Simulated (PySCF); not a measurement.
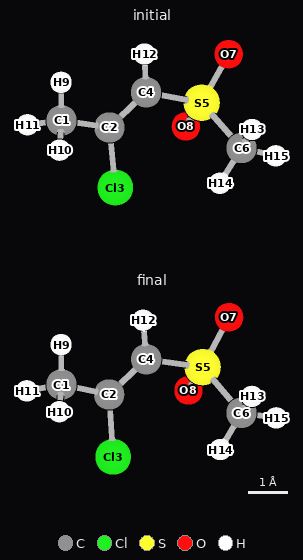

The structure of C4H7ClO2S before (top) and after (bottom) a relaxation, at one scale.

Style: ball-and-stick. Shown at a tilt.

The start comes from GFN2-xTB.

Theory: PySCF, PBE0-D3(BJ)/def2-SVP geometry optimisation, gas phase. 

> Summarise the run.

Over 8 geometry steps the energy falls by 3.24 kcal/mol. The largest force component goes from 1.5 to 0.019 eV/Å. The largest move after the best rigid fit is that of Cl3, 0.16 Å. By element the largest moves are Cl 0.16 Å, O 0.15 Å, H 0.11 Å, C 0.06 Å, S 0.03 Å. Near-neighbour distances that change, for instance: Cl3–S5 3.162 → 3.322 Å, S5–C6 1.815 → 1.784 Å, S5–O7 1.436 → 1.460 Å, C4–H12 1.074 → 1.093 Å. Bond angles that change, for instance: C2–C4–S5 123.5° → 127.1°, O7–S5–O8 117.9° → 121.0°, S5–C6–H15 107.2° → 104.6°.

Timing: the PBE0-D3(BJ)/def2-SVP geometry optimisation behind this (15 atoms in its input) took 86 s (wall time) on one thread (processor not recorded).
